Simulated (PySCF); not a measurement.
## Electronic structure of C5H14BNO2 in real space

```xyz
23

C    -1.8819    1.3841    0.7301
C    -1.8824   -0.1217    0.4972
C    -0.7773   -0.5679   -0.4721
C    -0.9365   -2.0436   -0.8409
O     0.4867   -0.4048    0.1317
B     1.3636    0.6163   -0.0956
N     1.1774    1.6826   -1.0011
O     2.5419    0.6272    0.6087
C     2.8401   -0.3982    1.5248
H    -0.9035    1.7092    1.0761
H    -2.1162    1.9148   -0.1907
H    -2.6248    1.6520    1.4780
H    -1.7254   -0.6368    1.4467
H    -2.8479   -0.4330    0.0940
H    -0.8409    0.0356   -1.3897
H    -0.8987   -2.6528    0.0583
H    -0.1268   -2.3477   -1.4991
H    -1.8853   -2.2064   -1.3448
H     0.3647    1.8261   -1.5690
H     1.8862    2.3808   -1.1166
H     3.7064   -0.0739    2.1035
H     1.9971   -0.5874    2.1937
H     3.0787   -1.3276    0.9996
```

Geometry: GFN2-xTB.

These are results of PBE0/pcSseg-1, SCF density, gas phase, non-relativistic in PySCF 2.14.0, not measurements.

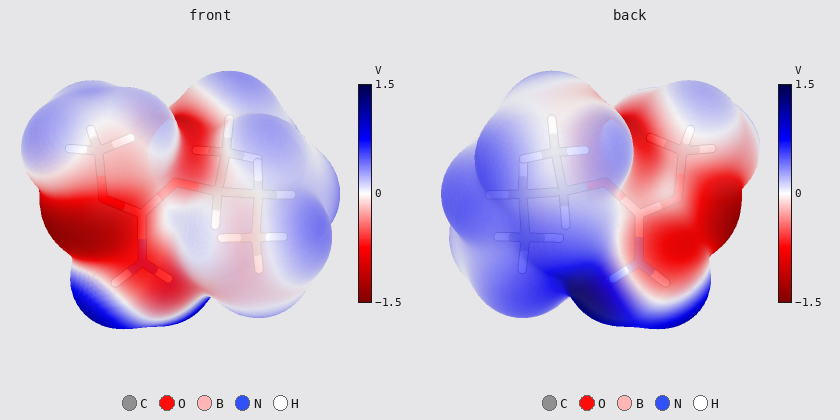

Figure 1. The molecular electrostatic potential painted on the density surface at 0.001 e/bohr³, seen from the front and from behind; the colour scale runs from red (negative) to blue (positive).

Q: Which sites attract a positive test charge, and which a negative one?

A: A positive charge is drawn to the negative regions and a negative charge to the positive ones. The most negative region (about −1.4 V, or −32 kcal/mol for a unit charge) lies over O8, the most positive (about +1.3 V, or +30 kcal/mol for a unit charge) over H19. O8 is a likely acceptor of a hydrogen bond.

Q: What dipole moment does the calculation give?

A: Its dipole moment is 1.69 D.

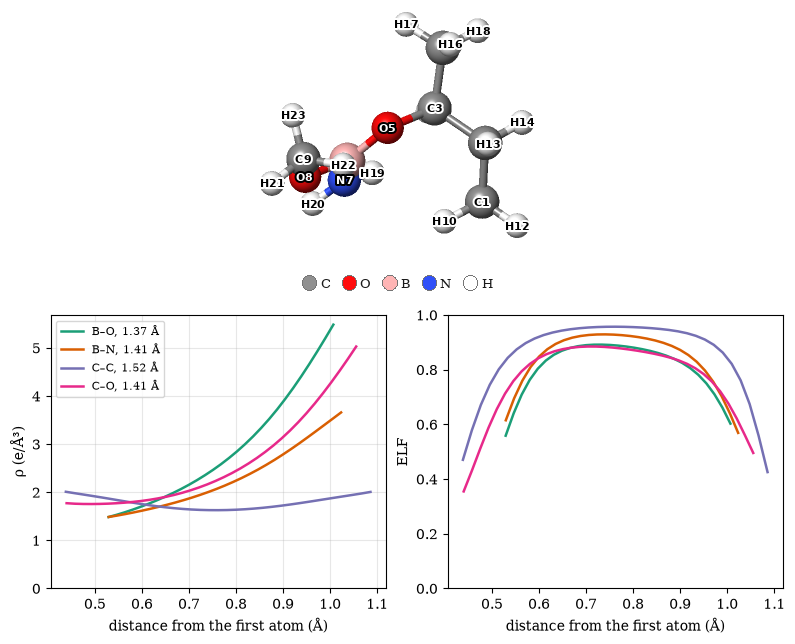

Figure 2. Electron density and electron localisation function along straight lines between neighbouring atoms. The curves leave out the atomic cores. The structure is drawn too.

Q: Compare the contacts.

A: B–O (1.37 Å): ρ is about 2.1 e/Å³ halfway; the ELF peaks at about 0.90 between the atoms: a short, strongly polar bond.
B–N (1.41 Å): ρ at the midpoint is about 1.9 e/Å³; the ELF peaks at about 0.95 between the atoms (a short, strongly polar bond).
C–C (1.52 Å): the density is about 1.6 e/Å³ at the midpoint; the ELF peaks at about 0.95 between the atoms (a covalent bond).
C–O (1.41 Å): ρ at the midpoint is about 2 e/Å³, with its minimum of 1.8 e/Å³ about 0.5 Å from C; the ELF peaks at about 0.90 between the atoms: a shared but strongly polarised pair.

Cost: the PBE0/pcSseg-1 NMR shielding run behind this (23 atoms in its input) needed 1.8 min on one thread of Arm Neoverse N1, with a peak memory of 1 GiB. The host was shared with other jobs.
